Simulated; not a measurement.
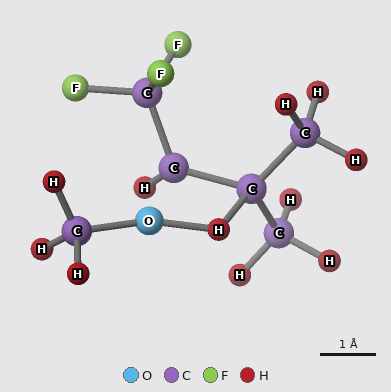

This is the input geometry for a saddle-point search of C$_{6}$H$_{11}$F$_{3}$O (coarse preliminary run). Style: ball-and-stick. Shown at a tilt.

The reaction that was planned forms O1–H12 and breaks O1–C3, C9–H12 (atoms numbered from 1 in input order).

Theory: RKS PBE0-D4/def2-SVP.

The input:
```yaml
crystal:
  periodic: [false, false, false]
  atoms:
    - {symbol: O, position_ang: [1.030712, -0.739909, 0.795666]}
    - {symbol: C, position_ang: [1.607715, -0.883333, 2.086225]}
    - {symbol: C, position_ang: [-0.341007, 0.098824, 0.483430]}
    - {symbol: C, position_ang: [-0.116479, 1.516067, 0.958317]}
    - {symbol: F, position_ang: [-1.077146, 2.313199, 0.485370]}
    - {symbol: F, position_ang: [-0.168735, 1.583423, 2.297252]}
    - {symbol: F, position_ang: [1.060290, 2.010765, 0.585780]}
    - {symbol: H, position_ang: [-1.124318, -0.363234, 1.102157]}
    - {symbol: C, position_ang: [-0.328014, -0.269994, -0.966177]}
    - {symbol: C, position_ang: [-1.443384, -1.215470, -1.362887]}
    - {symbol: C, position_ang: [-0.058334, 0.814347, -1.989100]}
    - {symbol: H, position_ang: [0.801933, -0.908790, -0.472351]}
    - {symbol: H, position_ang: [0.887822, -1.308810, 2.806182]}
    - {symbol: H, position_ang: [2.449619, -1.582285, 1.971894]}
    - {symbol: H, position_ang: [1.991006, 0.075260, 2.471959]}
    - {symbol: H, position_ang: [-1.579469, -2.021447, -0.623262]}
    - {symbol: H, position_ang: [-1.217009, -1.695100, -2.328681]}
    - {symbol: H, position_ang: [-2.413957, -0.695979, -1.480271]}
    - {symbol: H, position_ang: [-0.927379, 1.482048, -2.134378]}
    - {symbol: H, position_ang: [0.805167, 1.439984, -1.723123]}
    - {symbol: H, position_ang: [0.160768, 0.350433, -2.963802]}
basis:
  gaussian: {orbitals: def2-SVP}
hamiltonian: {xc: pbe0, dispersion: d4}
saddle:
  f_tol: 0.03
  max_steps: 150
  mode_guess:
    - [0.6615, -0.6420, -0.7851]
    - [0.0000, 0.0000, 0.0000]
    - [-0.8375, 0.5121, -0.1906]
    - [0.0000, 0.0000, 0.0000]
    - [0.0000, 0.0000, 0.0000]
    - [0.0000, 0.0000, 0.0000]
    - [0.0000, 0.0000, 0.0000]
    - [0.0000, 0.0000, 0.0000]
    - [-0.8136, 0.4600, -0.3556]
    - [0.0000, 0.0000, 0.0000]
    - [0.0000, 0.0000, 0.0000]
    - [0.9897, -0.3300, 1.3313]
    - [0.0000, 0.0000, 0.0000]
    - [0.0000, 0.0000, 0.0000]
    - [0.0000, 0.0000, 0.0000]
    - [0.0000, 0.0000, 0.0000]
    - [0.0000, 0.0000, 0.0000]
    - [0.0000, 0.0000, 0.0000]
    - [0.0000, 0.0000, 0.0000]
    - [0.0000, 0.0000, 0.0000]
    - [0.0000, 0.0000, 0.0000]
```

Where does the saddle-point search end?

The search converged after 58 steps with a largest force component of 0.0061 eV/Å and a curvature of −26.31 eV/Å² along the mode that it followed. The largest move after the best rigid fit is that of H13, 1.04 Å. Largest moves by element: H 1.04 Å, F 0.52 Å, O 0.52 Å, C 0.34 Å. Near-neighbour distances that change, for instance: O1–C3 1.638 → 1.841 Å, C3–C9 1.496 → 1.418 Å, C9–H12 1.389 → 1.452 Å, O1–H12 1.300 → 1.237 Å. Bond angles that change, for instance: C4–C3–C9 122.3° → 126.7°, C3–C9–C10 113.7° → 117.2°, O1–C2–H14 106.3° → 109.7°.

The structure at the end:

```xyz
21

O     1.3018   -0.3049    0.8582
C     1.5180   -1.1763    1.9303
C    -0.3720    0.3531    0.4649
C    -0.1494    1.7770    0.9045
F    -1.2633    2.4808    0.6570
F     0.0729    1.8402    2.2209
F     0.8578    2.3882    0.2942
H    -0.9649   -0.1882    1.2124
C    -0.3914   -0.1287   -0.8686
C    -1.3458   -1.2621   -1.1802
C    -0.0725    0.7728   -2.0414
H     0.8217   -0.6182   -0.2384
H     0.7375   -1.9605    2.0040
H     2.4963   -1.6722    1.8156
H     1.5364   -0.6099    2.8756
H    -1.5404   -1.8972   -0.3018
H    -0.9426   -1.9123   -1.9727
H    -2.3211   -0.8870   -1.5420
H    -0.9511    1.3676   -2.3518
H     0.7462    1.4720   -1.8303
H     0.2256    0.1656   -2.9101
```

The end point in the same view:

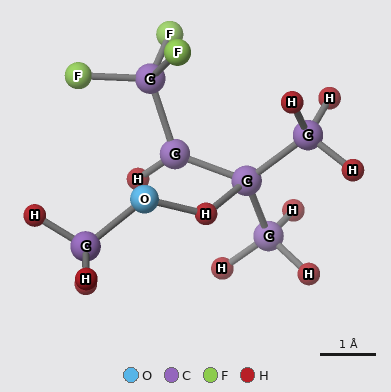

Timing: the run behind this (21 atoms in its input) took 7 min (wall time) on one NVIDIA H100 GPU, with 4 threads (processor not recorded). The GPU was shared, and the program was a development build.
